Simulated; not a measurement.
**One shape, several levels: triplet NH3**

Aim: a comparison of 6 runs (U-revPBE/3-21G, U-wB97M-V/6-31G, UHSE06/6-31G, UPBE0/6-31G, UCCSDT/3-21G, FCI/6-31G) of triplet NH3. 

Program for the calculation: unnamed code.

### Step 1. The system as given

The species is NH3 (4 atoms), meant as a triplet with charge 0. SMILES of the parent species: `N`. The shape is that of a PBE0-D4/def2-TZVP optimisation. That shape belongs to the parent species and isn't relaxed for this state.

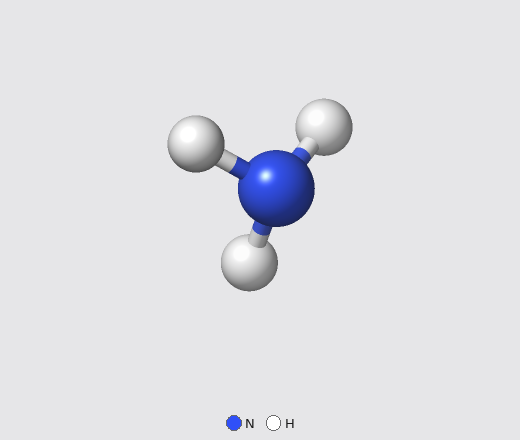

Viewed from a chosen angle; nitrogen blue, hydrogen white.

### Step 2. The energy at U-revPBE/3-21G (run 1)

job.yaml

```yaml
crystal:
  periodic: [false, false, false]
  atoms:
    - {symbol: N, position_ang: [-0.069910, 0.249470, 0.110930]}
    - {symbol: H, position_ang: [0.490470, -0.301820, 0.749180]}
    - {symbol: H, position_ang: [-0.887480, -0.301940, -0.118910]}
    - {symbol: H, position_ang: [0.466920, 0.354280, -0.741200]}
basis:
  gaussian:
    orbitals: 3-21G.json
hamiltonian:
  xc: {name: revPBE}
magnetization:
  spin_polarized: true
  initial_magnetization: 2
accuracy: high
```

The basis set 3-21G is read from a file made from the Basis Set Exchange's data (not shown).

Started as:

```sh
$ dft run job.yaml --threads 1 --pin off --max-ram 3480MiB --events-out events.jsonl --progress --plain --runs-dir runs
```

Output:

```text
Warning: RAYON_NUM_THREADS=1 ignored (pool sized by the plan → 1); use --threads N
Functional definition: revPBE
  name "revPBE"
  parameter kappa = 1.245
  parameter beta = 0.06672455060314922
  exchange = pbe_x(kappa = kappa, mu = beta*pi^2/3)
  correlation = pbe_c(beta = beta)
291 factors; integrals over basis functions are off by at most 5.5e-9 eV
mean field evaluation 1: about -1521.2428 eV, gradient 1.5e1 eV
mean field evaluation 2: about -1520.7929 eV, gradient 1.8e1 eV
mean field evaluation 4: about -1522.1135 eV, gradient 6.6e-2 eV
mean field evaluation 8: about -1522.0982 eV, gradient 2.4e-3 eV
mean field evaluation 16: about -1522.0982 eV, gradient 1.1e-7 eV
mean field -1522.09824558 eV, -55.9360788097 hartree, gradient 2.3e-8 eV, S^2 2.000492; 0 other end points of the search recorded, 0 dependent functions left out
reference -1522.09824750 eV, -55.9360788804 hartree; 6, 4 occupied and 9, 11 virtual orbitals, 291 factors
Total energy: -1522.09824750 eV, -55.9360788804 hartree
```

It took 0.54 s on 1 thread of Intel Xeon 6975P-C (Granite Rapids), shared host.

### Step 3. A single-point energy at U-wB97M-V/6-31G (run 2)

run.yaml

```yaml
basis:
  gaussian: {orbitals: 6-31G}
crystal:
  periodic: [false, false, false]
  atoms:
    - {symbol: "N", position_ang: [-0.069910, 0.249470, 0.110930]}
    - {symbol: H, position_ang: [0.490470, -0.301820, 0.749180]}
    - {symbol: H, position_ang: [-0.887480, -0.301940, -0.118910]}
    - {symbol: H, position_ang: [0.466920, 0.354280, -0.741200]}
hamiltonian: {xc: {name: wB97M-V}}
accuracy: high
magnetization: {spin_polarized: true, initial_magnetization: 2}
```

Started as:

```sh
$ dft run run.yaml --threads 1 --pin off --max-ram 3480MiB --events-out events.jsonl --progress --plain --runs-dir runs
```

Output, shortened:

```text
Warning: RAYON_NUM_THREADS=1 ignored (pool sized by the plan → 1); use --threads N
Functional definition: wB97M-V
  name "wB97M-V"
[...]
  gx(w, u) = 1 - cx + cx01*u + cx10*w
  gss(w, u) = css00 + css04*u^4 + css10*w + css20*w^2 + css43*w^4*u^3
  gos(w, u) = cos00 + cos10*w + (cos20 + cos21*u)*w^2 + (cos60 + cos61*u)*w^6
[...]
      + integral(e_c_pw_mod_opposite_spin*gos(b97_w_opposite, b97_u_opposite)) + vv10(b, c)
351 factors; integrals over basis functions are off by at most 8.1e-9 eV
132 factors; integrals over basis functions are off by at most 2.1e-9 eV
[...]
mean field -1529.86613116 eV, -56.2215433397 hartree, gradient 1.1e-8 eV, S^2 2.000773; 0 other end points of the search recorded, 0 dependent functions left out
reference -1529.86613317 eV, -56.2215434137 hartree; 6, 4 occupied and 9, 11 virtual orbitals, 351 factors
Total energy: -1529.86613317 eV, -56.2215434137 hartree
```

Run time: 3.6 s. Hardware: 1 thread of Intel Xeon 6975P-C (Granite Rapids), shared host; peak memory 0.3 GiB.

Run 3 isn't shown in full; the table further down has it.

### Step 4. A single-point energy at UPBE0/6-31G (run 4)

molecule.yaml

```yaml
crystal:
  periodic: [false, false, false]
  atoms:
    - symbol: N
      position_ang: [-0.069910, 0.249470, 0.110930]
    - symbol: H
      position_ang: [0.490470, -0.301820, 0.749180]
    - symbol: H
      position_ang: [-0.887480, -0.301940, -0.118910]
    - symbol: H
      position_ang: [0.466920, 0.354280, -0.741200]
basis:
  gaussian:
    orbitals: 6-31G
accuracy: high
magnetization:
  spin_polarized: true
  initial_magnetization: 2
hamiltonian:
  xc: pbe0
```

Started as:

```sh
$ dft run molecule.yaml --threads 1 --pin off --max-ram 3480MiB --events-out events.jsonl --progress --plain --runs-dir runs
```

Output:

```text
Warning: RAYON_NUM_THREADS=1 ignored (pool sized by the plan → 1); use --threads N
Functional definition: PBE0
  name "PBE0"
  parameter a = 0.25
  parameter kappa = 0.804
[... 1 set-up line as earlier in the session ...]
  exchange = (1 - a)*pbe_x(kappa = kappa, mu = beta*pi^2/3) + a*exact_x
[... 1 set-up line as earlier in the session ...]
351 factors; integrals over basis functions are off by at most 8.1e-9 eV
mean field evaluation 1: about -1528.3561 eV, gradient 1.4e1 eV
mean field evaluation 2: about -1528.3543 eV, gradient 1.4e1 eV
mean field evaluation 4: about -1529.1996 eV, gradient 3.8e-2 eV
mean field evaluation 8: about -1529.1939 eV, gradient 4.0e-4 eV
mean field evaluation 16: about -1529.1939 eV, gradient 9.6e-8 eV
mean field -1529.19391975 eV, -56.1968400258 hartree, gradient 9.6e-8 eV, S^2 2.000679; 0 other end points of the search recorded, 0 dependent functions left out
reference -1529.19392107 eV, -56.1968400744 hartree; 6, 4 occupied and 9, 11 virtual orbitals, 351 factors
Total energy: -1529.19392107 eV, -56.1968400744 hartree
```

It took 0.44 s on 1 thread of Intel Xeon 6975P-C (Granite Rapids), shared host.

Run 5 isn't shown in full; the table further down has it.

### Step 5. The energy at FCI/6-31G (run 6)

run.yaml

```yaml
basis:
  gaussian:
    orbitals: 6-31G
crystal:
  periodic: [false, false, false]
  atoms:
    - {symbol: N, position_ang: [-0.069910, 0.249470, 0.110930]}
    - {symbol: H, position_ang: [0.490470, -0.301820, 0.749180]}
    - {symbol: H, position_ang: [-0.887480, -0.301940, -0.118910]}
    - {symbol: H, position_ang: [0.466920, 0.354280, -0.741200]}
magnetization:
  spin_polarized: true
  initial_magnetization: 2
correlation:
  method: fci
  frozen_orbitals: {H: 0, "N": 1}
accuracy: high
```

Started as:

```sh
$ dft run run.yaml --threads 1 --pin off --max-ram 3480MiB --events-out events.jsonl --progress --plain --runs-dir runs
```

Output:

```text
Warning: RAYON_NUM_THREADS=1 ignored (pool sized by the plan → 1); use --threads N
Functional definition: HF
  name "HF"
  exchange = exact_x
  correlation = 0
351 factors; integrals over basis functions are off by at most 8.1e-9 eV
mean field evaluation 1: about -1521.0071 eV, gradient 7.6e0 eV
mean field evaluation 2: about -1521.0084 eV, gradient 7.6e0 eV
mean field evaluation 4: about -1521.4095 eV, gradient 4.6e-1 eV
mean field evaluation 8: about -1521.4110 eV, gradient 1.4e-6 eV
mean field evaluation 16: about -1521.4041 eV, gradient 3.7e-1 eV
mean field -1521.41095292 eV, -55.9108212704 hartree, gradient 3.4e-8 eV, S^2 2.002342; 2 other end points of the search recorded, 0 dependent functions left out
1 core orbitals not correlated: weight in the atoms' cores, before any rotation towards them, 1.000 or more for the frozen orbitals, at most 0.000 for the correlated occupied ones
reference -1521.36613444 eV, -55.9091742217 hartree; 5, 3 occupied and 9, 11 virtual orbitals, 351 factors
state -1524.55008487 eV, -56.0261822419 hartree
Total energy: -1524.55008487 eV, -56.0261822419 hartree
```

Wall time 2.8 s (1 thread of Intel Xeon 6975P-C (Granite Rapids), shared host); peak memory 0.15 GiB.

### Step 6. All runs side by side

```tsv
run	level	frozen core orbitals	energy (Eh)	⟨S²⟩	wall time
1	U-revPBE/3-21G	–	-55.936079	2.000	0.54 s
2	U-wB97M-V/6-31G	–	-56.221543	2.001	3.6 s
3	UHSE06/6-31G	–	-56.193783	2.001	0.6 s
4	UPBE0/6-31G	–	-56.196840	2.001	0.44 s
5	UCCSDT/3-21G	1	-55.715376	2.002	0.38 s
6	FCI/6-31G	1	-56.026182	–	2.8 s
```

### Step 7. Summary of results

```
                                         quantity         value
                              run 6: total energy  -56.02618 Eh
run 6: correlation energy (1 core orbital frozen)    -117.0 mEh
```

Totals of different functionals can't be ranked against each other. All runs together took 8.4 s, the longest 3.6 s.
